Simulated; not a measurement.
# Run report: Ge₆₂Sn (charge +1), geometry relaxation (part 1 of 3)

- system: Ge₆₂Sn (defect cell, 63 atoms in the cell, total charge +1)
- method: DFT, PBEsol, PAW, plane waves

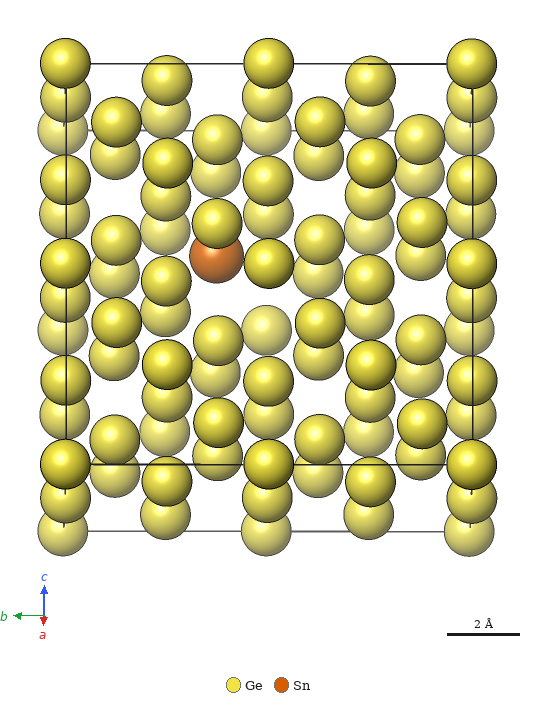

Fig. 1: The structure as given in the input (spheres-only view of the cell of the calculation, seen at an oblique angle). An atom can appear more than once, as a periodic image.

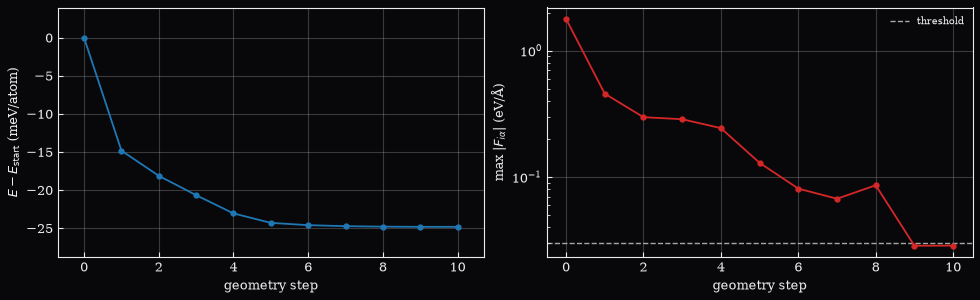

Fig. 2: Progress of the relaxation, step by step (the first geometry is step 0 here and step 1 in the log).

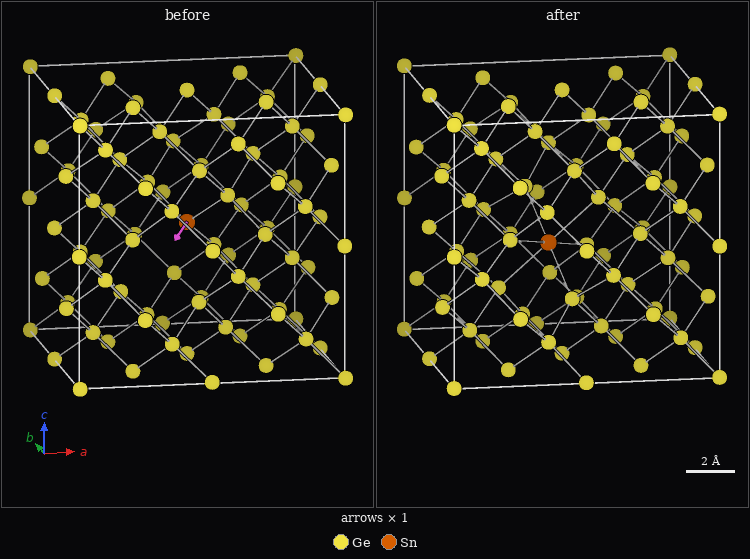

Fig. 3: Before (left) and after (right) the relaxation, at one scale (ball-and-stick view of the cell of the calculation (origin shifted), seen slightly off an axis). The pink arrows give the displacements, at true length. After 10 geometry steps the energy has fallen by 24.8 meV per atom. The largest force component goes from 1.8 to 0.029 eV/Å. The largest move is that of Sn63, 1.22 Å. Largest moves by element: Sn 1.22 Å, Ge 0.22 Å. The cell stays as it was. Distances before and after: Ge24–Sn63 4.042 → 2.902 Å, Ge41–Sn63 4.033 → 2.917 Å, Ge59–Sn63 4.003 → 2.899 Å, Ge22–Sn63 2.416 → 2.914 Å. New bonds form: Ge24–Sn63 (4.04 → 2.90 Å), Ge41–Sn63 (4.03 → 2.92 Å), Ge59–Sn63 (4.00 → 2.90 Å). Among the angles that change: Ge22–Sn63–Ge54 108.9° → 79.8°, Ge22–Sn63–Ge38 108.2° → 79.6°, Ge46–Ge38–Sn63 107.8° → 135.9°. (Atoms are counted from 1 in the order of the input.)

These pictures come from the run below.

The input
```yaml
crystal:
  lattice:
    - [11.351184, 0.000000, 0.000000]
    - [0.000000, 11.351184, 0.000000]
    - [0.000000, 0.000000, 11.351184]
  atoms:
    - { symbol: Ge, position: [0.999329, 0.002197, 0.000577] }
    - { symbol: Ge, position: [0.999414, 0.002001, 0.501802] }
    - { symbol: Ge, position: [0.999275, 0.501599, 0.001115] }
    - { symbol: Ge, position: [0.998743, 0.500961, 0.501669] }
    - { symbol: Ge, position: [0.504212, 0.998565, 0.000256] }
    - { symbol: Ge, position: [0.499385, 0.999354, 0.499976] }
    - { symbol: Ge, position: [0.499840, 0.502102, 0.000954] }
    - { symbol: Ge, position: [0.129219, 0.123164, 0.123683] }
    - { symbol: Ge, position: [0.125986, 0.123546, 0.625578] }
    - { symbol: Ge, position: [0.127195, 0.624298, 0.125769] }
    - { symbol: Ge, position: [0.127209, 0.627945, 0.622706] }
    - { symbol: Ge, position: [0.626931, 0.123949, 0.128982] }
    - { symbol: Ge, position: [0.628812, 0.123652, 0.626880] }
    - { symbol: Ge, position: [0.625674, 0.623607, 0.126280] }
    - { symbol: Ge, position: [0.248571, 0.249650, 0.998655] }
    - { symbol: Ge, position: [0.248512, 0.252689, 0.503350] }
    - { symbol: Ge, position: [0.250524, 0.750652, 0.999904] }
    - { symbol: Ge, position: [0.247564, 0.752148, 0.498928] }
    - { symbol: Ge, position: [0.749121, 0.251094, 0.000392] }
    - { symbol: Ge, position: [0.748577, 0.249698, 0.497810] }
    - { symbol: Ge, position: [0.750942, 0.751173, 0.000295] }
    - { symbol: Ge, position: [0.750928, 0.751099, 0.506233], spin: 0.143 }
    - { symbol: Ge, position: [0.375126, 0.374070, 0.125690] }
    - { symbol: Ge, position: [0.374078, 0.374158, 0.623429], spin: 0.143 }
    - { symbol: Ge, position: [0.375576, 0.878254, 0.123943] }
    - { symbol: Ge, position: [0.376155, 0.874657, 0.621933] }
    - { symbol: Ge, position: [0.876799, 0.375130, 0.126046] }
    - { symbol: Ge, position: [0.873501, 0.374830, 0.623773] }
    - { symbol: Ge, position: [0.872266, 0.874783, 0.125641] }
    - { symbol: Ge, position: [0.877579, 0.876049, 0.622975] }
    - { symbol: Ge, position: [0.247008, 0.999566, 0.251131] }
    - { symbol: Ge, position: [0.248630, 0.000460, 0.751552] }
    - { symbol: Ge, position: [0.248441, 0.500586, 0.249261] }
    - { symbol: Ge, position: [0.248804, 0.501824, 0.749445] }
    - { symbol: Ge, position: [0.749977, 0.998963, 0.249014] }
    - { symbol: Ge, position: [0.750193, 0.999577, 0.750648] }
    - { symbol: Ge, position: [0.747181, 0.496822, 0.249599] }
    - { symbol: Ge, position: [0.754946, 0.497772, 0.750166], spin: 0.143 }
    - { symbol: Ge, position: [0.375007, 0.124726, 0.374221] }
    - { symbol: Ge, position: [0.376469, 0.127312, 0.874264] }
    - { symbol: Ge, position: [0.376085, 0.623303, 0.371897], spin: 0.143 }
    - { symbol: Ge, position: [0.372906, 0.625613, 0.872618] }
    - { symbol: Ge, position: [0.876475, 0.127607, 0.376044] }
    - { symbol: Ge, position: [0.874836, 0.125299, 0.874270] }
    - { symbol: Ge, position: [0.874702, 0.627746, 0.375720] }
    - { symbol: Ge, position: [0.874704, 0.626489, 0.874623] }
    - { symbol: Ge, position: [0.003719, 0.249873, 0.249258] }
    - { symbol: Ge, position: [0.000642, 0.248301, 0.752810] }
    - { symbol: Ge, position: [0.997587, 0.751585, 0.248830] }
    - { symbol: Ge, position: [0.000222, 0.750308, 0.752114] }
    - { symbol: Ge, position: [0.499708, 0.248954, 0.251343] }
    - { symbol: Ge, position: [0.498302, 0.249015, 0.755671] }
    - { symbol: Ge, position: [0.498181, 0.748801, 0.251228] }
    - { symbol: Ge, position: [0.501579, 0.751830, 0.753538], spin: 0.143 }
    - { symbol: Ge, position: [0.124627, 0.374310, 0.373788] }
    - { symbol: Ge, position: [0.122759, 0.374647, 0.875864] }
    - { symbol: Ge, position: [0.128088, 0.875053, 0.375390] }
    - { symbol: Ge, position: [0.125182, 0.875691, 0.875090] }
    - { symbol: Ge, position: [0.624105, 0.375128, 0.377015], spin: 0.143 }
    - { symbol: Ge, position: [0.625948, 0.374654, 0.875509] }
    - { symbol: Ge, position: [0.625313, 0.878325, 0.375296] }
    - { symbol: Ge, position: [0.620587, 0.875743, 0.876787] }
    - { symbol: Sn, position: [0.625753, 0.626111, 0.624677], spin: 0.143 }
  symmetry: { detect: false }
kpoints:
  mp_grid: { grid: [1, 1, 1], shift: [0.25, 0.25, 0.25] }
hamiltonian:
  xc: pbesol
total_charge: 1
magnetization:
  spin_polarized: true
scf:
  occupations: { method: fermi_dirac, width: 0.01 }
relax:
  f_tol: 0.03
  max_steps: 80
  escape_saddle: false
  adjacent_minimum: "off"
output:
  forces: true
  eigenvalues: true
  populations: true
  charged_corrections: { epsilon: 16 }
  write_density: true
  write_potential: true
  elf: true
  volumetric_format: npy
```

Run as:
```bash
dft run in.yaml --threads 4 --pin off --max-ram 42750MiB --runs-dir r --events-out ev --progress --plain --backend cuda --devices 0, --max-vram 37GiB
```

Log
```
Pseudopotentials: kind: paw
Functional definition: PBEsol
  exchange = pbesol_x
  correlation = pbesol_c
Crystal: 63 atoms, lattice volume = 1462.593 Å³
Basis set: ecut = 420 eV, 28425 PW (Γ), exchange–correlation on 160×160×160 points (8 copies of the dense FFT grid, shifted against one another)
Bands: 530, of which v1, the nominal top of the filled ones, is band 441 counted from 1 (440 counted from 0)
Symmetry: 1 space group operations
k-points: 1
Non-local potential: Ge, projectors of the file, l = 0: 2, l = 1: 2, l = 2: 3, l = 3: 1
Non-local potential: Sn, projectors of the file, l = 0: 2, l = 1: 2, l = 2: 2, l = 3: 2
PAW form: soft (Blöchl's): semilocal exchange-correlation on the pseudo side does not see the compensation charge
PAW frozen core: Ge, regenerated for the run's functional, and the local potential with it (the file was generated under x = pbe(κ = 0.804, μ = 0.2195149727645171), c = pbe(β = 0.06672455060314922))
PAW frozen core: Sn, regenerated for the run's functional, and the local potential with it (the file was generated under x = pbe(κ = 0.804, μ = 0.2195149727645171), c = pbe(β = 0.06672455060314922))
PAW one-centre angular grid: Ge, 590 points (default); XC on 64 Gauss nodes
PAW one-centre angular grid: Sn, 590 points (default); XC on 64 Gauss nodes
Initial density: superposition of atomic densities (chi_scale 0.1, normalization cell)
Starting moments: Σ|m| = 1.001 μB on 7 of 63 sites
Initial wavefunctions: pseudopotential atomic-orbital guess
Functional: x = pbesol(κ = 0.804, μ = 0.12345679012345678), c = pbesol(β = 0.046)
iter 1 solved again at ethr=1.79e-3 eV; its pass at ethr=3.10e-3 eV (dr2=1.58e1 eV) is discarded
SCF iter   1: F=—  HF=-269673.809329 eV  |F-HF|=—  |Δ(HF+E_count)|=         —  Δρ=1.78e-2 (↑1.73e-2 ↓1.78e-2)  dr2=1.58e1  dr2_m=2.53e-1  M=0.553 μB ∫|m|=0.591 μB  β_m=0.30  ethr=1.79e-3  ⟨swp⟩=2.0  Hψ=5004  notcnv=0
preconditioner: auto → Resta (q_TF=auto, 2.507 Å⁻¹)  ε∞=2.7  [insulator: Δε(μ)=0.025 eV  Ē_g=22.324 eV  σ=0.010 eV  W_gap=0.55  n_scr=388 (ndim 8)  ℏωp=28.8 eV  f_vac=0.003  D(μ)=34.69/eV (n_scr^D=250)  ε∞_Penn≈2.7]
spin=Collinear: Resta preconditioning applied to the charge; magnetization (m = ρ↑ − ρ↓) channel mixes plain (no charge-response kernel on spin).
SCF iter   2: F=—  HF=-269672.362913 eV  |F-HF|=—  |Δ(HF+E_count)|=    1.45e0  Δρ=1.32e-2 (↑1.28e-2 ↓1.32e-2)  dr2=8.23e0  dr2_m=1.35e-1  M=0.911 μB ∫|m|=0.945 μB  β_m=0.30  ethr=1.79e-3  ⟨swp⟩=2.0  Hψ=1233  notcnv=0
SCF iter   3: F=—  HF=-269670.778896 eV  |F-HF|=—  |Δ(HF+E_count)|=    1.58e0  Δρ=3.98e-3 (↑3.75e-3 ↓3.98e-3)  dr2=7.20e-1  dr2_m=7.00e-2  M=0.993 μB ∫|m|=1.034 μB  β_m=0.30  ethr=9.34e-4  ⟨swp⟩=2.0  Hψ=1244  notcnv=0  defer=82
SCF iter   4: F=—  HF=-269670.699321 eV  |F-HF|=—  |Δ(HF+E_count)|=   7.96e-2  Δρ=1.95e-3 (↑1.95e-3 ↓1.88e-3)  dr2=9.40e-2  dr2_m=3.62e-2  M=0.999 μB ∫|m|=1.053 μB  β_m=0.30  ethr=8.17e-5  ⟨swp⟩=2.0  Hψ=1308  notcnv=0  defer=164
SCF iter   5: F=—  HF=-269670.729794 eV  |F-HF|=—  |Δ(HF+E_count)|=   3.05e-2  Δρ=1.33e-3 (↑1.33e-3 ↓1.30e-3)  dr2=2.00e-2  dr2_m=1.88e-2  M=1.000 μB ∫|m|=1.065 μB  β_m=0.30  ethr=1.07e-5  ⟨swp⟩=3.0  Hψ=1176  notcnv=0  defer=164
SCF iter   6: F=—  HF=-269670.752073 eV  |F-HF|=—  |Δ(HF+E_count)|=   2.23e-2  Δρ=9.10e-4 (↑9.10e-4 ↓8.80e-4)  dr2=4.56e-3  dr2_m=9.75e-3  M=1.000 μB ∫|m|=1.075 μB  β_m=0.30  ethr=2.27e-6  ⟨swp⟩=2.0  Hψ=1334  notcnv=0  defer=164
SCF iter   7: F=—  HF=-269670.758392 eV  |F-HF|=—  |Δ(HF+E_count)|=   6.32e-3  Δρ=6.29e-4 (↑6.29e-4 ↓6.24e-4)  dr2=9.04e-4  dr2_m=5.08e-3  M=1.000 μB ∫|m|=1.083 μB  β_m=0.30  ethr=5.18e-7  ⟨swp⟩=2.0  Hψ=1169  notcnv=0  defer=164
Mixer restart at iter 7: flushing history
spin-set hold released at iteration 7 (site moments contracting): the magnetisation degrees of freedom join the quasi-Newton model from the next iteration; the mixer history was flushed
SCF iter   8: F=—  HF=-269670.760858 eV  |F-HF|=—  |Δ(HF+E_count)|=   2.47e-3  Δρ=4.56e-4 (↑4.56e-4 ↓4.53e-4)  dr2=4.23e-4  dr2_m=2.67e-3  M=1.000 μB ∫|m|=1.089 μB  β_m=0.65  ethr=1.03e-7  ⟨swp⟩=2.0  Hψ=1158  notcnv=0  defer=164
SCF iter   9: F=—  HF=-269670.764649 eV  |F-HF|=—  |Δ(HF+E_count)|=   3.79e-3  Δρ=5.74e-5 (↑5.30e-5 ↓5.74e-5)  dr2=7.10e-4  dr2_m=2.20e-5  M=1.000 μB ∫|m|=1.107 μB  β_m=0.55  ethr=4.80e-8  ⟨swp⟩=3.0  Hψ=1717  notcnv=0  defer=164
SCF iter  10: F=—  HF=-269670.764623 eV  |F-HF|=—  |Δ(HF+E_count)|=   2.68e-5  Δρ=3.48e-5 (↑3.01e-5 ↓3.48e-5)  dr2=4.20e-5  dr2_m=1.14e-5  M=1.000 μB ∫|m|=1.108 μB  β_m=0.69  ethr=4.80e-8  ⟨swp⟩=2.0  Hψ=1119  notcnv=0  defer=164
SCF iter  11: F=—  HF=-269670.764673 eV  |F-HF|=—  |Δ(HF+E_count)|=   5.04e-5  Δρ=1.41e-5 (↑1.23e-5 ↓1.41e-5)  dr2=1.12e-5  dr2_m=1.60e-6  M=1.000 μB ∫|m|=1.109 μB  β_m=0.72  ethr=2.55e-9  ⟨swp⟩=16.5  Hψ=11074  notcnv=0
SCF iter  12: F=-269670.764680 eV  HF=-269670.764681 eV  |F-HF|=2.61e-7  |Δ(HF+E_count)|=   7.72e-6  Δρ=3.41e-6 (↑3.09e-6 ↓3.41e-6)  dr2=1.14e-6  dr2_m=5.89e-8  M=1.000 μB ∫|m|=1.109 μB  ethr=1.27e-9  ⟨swp⟩=12.0  Hψ=9411  notcnv=0
SCF 1 converged in 12 iterations: F = -269670.764680 eV  dr2 = 1.14e-6
  greatest PAW one-centre occupation: 0.998 electrons in one spin orbital (limit 2), on the Ge atom at site 21 (counted from 0), in its partial waves of l = 2
relax step   1: F+E_penalty+E_count = -269670.76468043 eV  Δ(F+E_penalty+E_count) = +0.000e0 eV  max|allowed force component| = 1.784e0 eV/Å  Δτ_max = 0.0000 Å  (12 SCF iters, dr2 threshold 2.25e-5 eV, accepted)
Initial density: handed on by an earlier stage of this run
Starting moments: Σ|m| = 1.001 μB on 7 of 63 sites; this step starts from the density that it was given
Initial wavefunctions: those handed on with the density
iter 1 solved again at ethr=1.49e-5 eV; its pass at ethr=3.10e-3 eV (dr2=1.31e-1 eV) is discarded
SCF iter   1: F=—  HF=-269671.703173 eV  |F-HF|=—  |Δ(HF+E_count)|=         —  Δρ=2.71e-3 (↑1.58e-3 ↓2.71e-3)  dr2=1.34e-1  dr2_m=2.22e-2  M=1.000 μB ∫|m|=1.109 μB  β_m=0.30  ethr=1.49e-5  ⟨swp⟩=2.0  Hψ=3372  notcnv=0  defer=164
preconditioner: auto → Resta (q_TF=auto, 2.507 Å⁻¹)  ε∞=2.7  [insulator: Δε(μ)=0.242 eV  Ē_g=22.289 eV  σ=0.010 eV  W_gap=1.00  n_scr=388 (ndim 8)  ℏωp=28.8 eV  f_vac=0.058  D(μ)=0.00/eV (n_scr^D=0)  ε∞_Penn≈2.7]
spin=Collinear: Resta preconditioning applied to the charge; magnetization (m = ρ↑ − ρ↓) channel mixes plain (no charge-response kernel on spin).
SCF iter   2: F=—  HF=-269671.694721 eV  |F-HF|=—  |Δ(HF+E_count)|=   8.45e-3  Δρ=1.85e-3 (↑1.12e-3 ↓1.85e-3)  dr2=4.53e-2  dr2_m=1.11e-2  M=1.000 μB ∫|m|=1.110 μB  β_m=0.52  ethr=1.49e-5  ⟨swp⟩=2.5  Hψ=1173  notcnv=0  defer=164
SCF iter   3: F=—  HF=-269671.698847 eV  |F-HF|=—  |Δ(HF+E_count)|=   4.13e-3  Δρ=5.05e-4 (↑3.90e-4 ↓5.05e-4)  dr2=2.25e-2  dr2_m=8.26e-4  M=1.000 μB ∫|m|=1.114 μB  β_m=0.49  ethr=5.15e-6  ⟨swp⟩=3.0  Hψ=1185  notcnv=0  defer=164
SCF iter   4: F=—  HF=-269671.697692 eV  |F-HF|=—  |Δ(HF+E_count)|=   1.15e-3  Δρ=1.65e-4 (↑1.60e-4 ↓1.65e-4)  dr2=1.25e-3  dr2_m=8.95e-5  M=1.000 μB ∫|m|=1.116 μB  β_m=0.57  ethr=2.56e-6  ⟨swp⟩=2.0  Hψ=1170  notcnv=0  defer=164
```

The PBEsol relaxation behind this (63 atoms in its input) took 25 s (wall time) on one NVIDIA H100 GPU, with 4 threads of AMD EPYC 7R13. The host was shared, so the time is rough. The program was a development build.
